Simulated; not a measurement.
Consider AlCl$_{2}$F···CH$_{4}$.

Input file:

```
crystal:
  periodic: [false, false, false]
  atoms:
    - { symbol: Al, position_ang: [-0.071399, -0.572115, -0.542677] }
    - { symbol: C, position_ang: [-0.035282, -0.2169, 2.598878] }
    - { symbol: H, position_ang: [-0.97249, -0.153819, 3.183074] }
    - { symbol: H, position_ang: [0.817081, -0.460626, 3.26168] }
    - { symbol: H, position_ang: [0.160279, 0.760793, 2.112416] }
    - { symbol: Cl, position_ang: [1.805797, 0.258244, -0.932889] }
    - { symbol: Cl, position_ang: [-1.84237, 0.415248, -1.043806] }
    - { symbol: F, position_ang: [-0.159002, -2.147104, 0.046397] }
    - { symbol: H, position_ang: [-0.133013, -1.043422, 1.862127] }
basis:
  gaussian: { orbitals: def2-SVP }
hamiltonian:
  xc: pbe
  dispersion: d4
relax:
  f_tol: 0.03
  max_steps: 50
output:
  orbitals: {}
```

Launched as:

```sh
dft run input.yaml --threads 2 --pin off --max-ram 3072MiB --backend cpu --events-out ev --progress --plain --runs-dir out
```

The fields are those of the run's last geometry, not of the input's.

Computed with RKS PBE-D4/def2-SVP.

Q: What can the converged electron density and electron localisation function tell about the bonding?

A: Al–F (1.68 Å): ρ is about 0.76 e/Å³ halfway; the ELF peaks at about 0.85 in the valence shell of F, 0.6 Å from its nucleus, and is about 0.20 at the midpoint.
Al–Cl (2.10 Å): ρ at the midpoint is about 0.7 e/Å³; the ELF peaks at about 0.85 in the valence shell of Cl, 0.9 Å from its nucleus, and is about 0.80 at the midpoint.

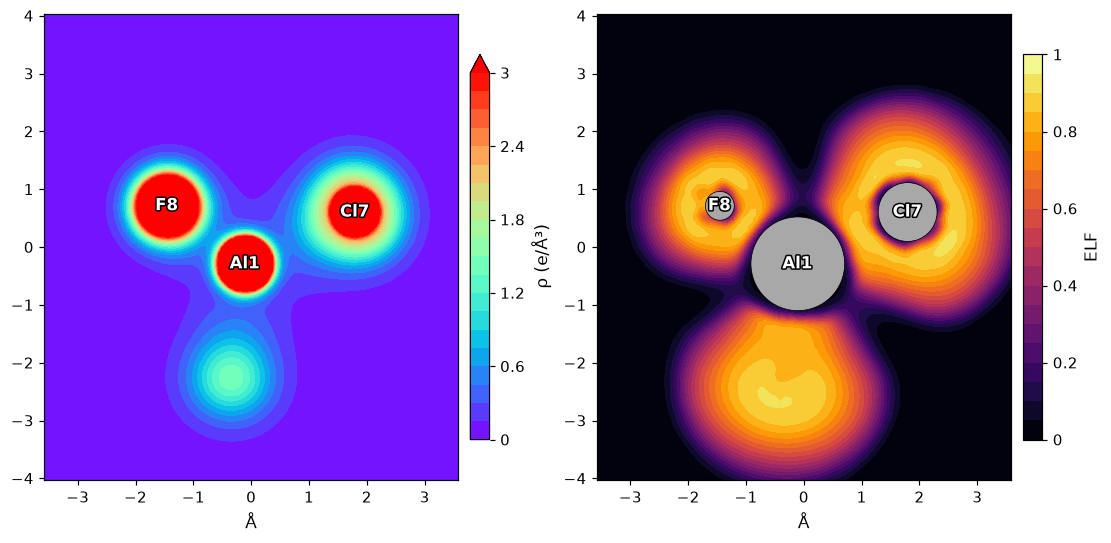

Computed electron density and electron localisation function on the plane of atoms Cl7, Al1 and F8, in this order. Grey discs cover the atomic cores in the ELF map. 

The PBE-D4/def2-SVP relaxation behind this (9 atoms in its input) took 28 s on 2 threads of Arm Neoverse V2, with a peak memory of 0.15 GiB. The host was shared, and the program was a development build.
